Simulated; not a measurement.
**P2H4 (diphosphine): methods side by side**

P2H4: 6 atoms, total charge 0, spin state singlet. As SMILES, `PP`. The coordinates come from a PBE0-D4/def2-TZVP relaxation. This is one conformer, not always the lowest.

```xyz
6

P     0.3651   -1.0488   -0.0823
P    -0.3652    1.0491    0.0781
H    -0.4970   -1.5216    0.9450
H    -0.5721   -1.3929   -1.0949
H     0.5028    1.5246   -0.9429
H     0.5664    1.3896    1.0970
```

Each level gives the energy change with the P2–H5 bond stretched from 1.422 to 2.133 Å (eV). The values are calculated.

```
                      level                    kind  program  value (eV)  less FCI/STO-3G  CPU time (all runs)
   BLYP/STO-3G (restricted)                     GGA  unnamed        2.56            -0.03                2.1 s
 r2SCAN/STO-3G (restricted)                meta-GGA  unnamed        2.88            +0.29                5.5 s
  BHLYP/STO-3G (restricted)           global hybrid  unnamed        3.37            +0.78                  2 s
r2SCAN0/STO-3G (restricted)         hybrid meta-GGA  unnamed        3.20            +0.61                4.9 s
wB97M-V/STO-3G (restricted)  range-separated hybrid  unnamed        3.19            +0.60                 35 s
 B2PLYP/STO-3G (restricted)           double hybrid  unnamed        3.05            +0.46                2.7 s
RPA@PBE/STO-3G (restricted)                     RPA  unnamed        2.68            +0.09                  3 s
                 FCI/STO-3G      exact in the basis  unnamed        2.59             0.00                4.1 s
```

FCI/STO-3G is exact within its basis and frozen core, so for wave-function methods in that basis the difference is their error; functionals converge differently with the basis, so for them it is only a difference. The first shape isn't each level's own minimum. The values span 2.56 to 3.37 eV. All rows use very small basis sets, so even the best lies far from the true value. Times are those of the runs behind each value, whatever else they computed, on shared processors: orders of magnitude only.

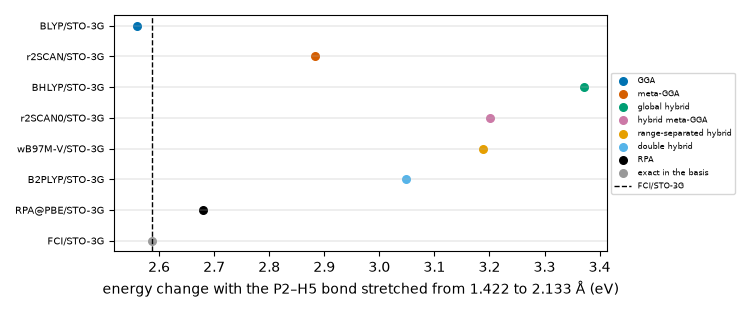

The values of the table, level by level.

Time and hardware: 16 timed runs behind this (inputs of 6 atoms) took 1 to 17 s of wall time each (median 1.8 s), on one thread of Arm Neoverse V2. Launch command of the longest: `dft run job.yaml --threads 1 --pin off --max-ram 2610MiB --events-out events.jsonl --progress --plain --runs-dir runs`. The hosts were shared with other jobs. The program was a development build.
